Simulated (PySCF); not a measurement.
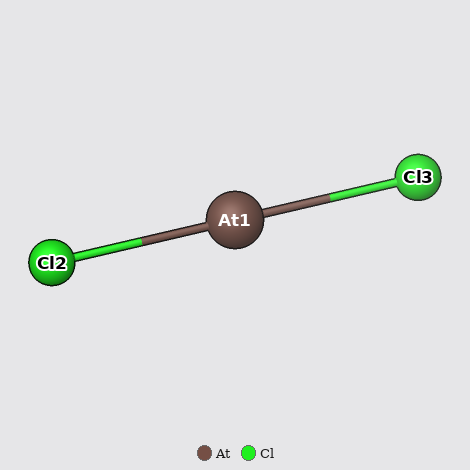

Atoms carry their numbers in the input. State: charge −1, singlet. The geometry was computed by an optimisation with PBE0/def2-TZVPD with core potentials.

Describe the coordination of atom 1.

Answer. At1 has 2 neighbours (Cl2 at 2.64, Cl3 at 2.64 Å); the arrangement is linear.

Run time: the run behind this (3 atoms in its input) needed 16 s (wall time) on 4 threads (processor not recorded).
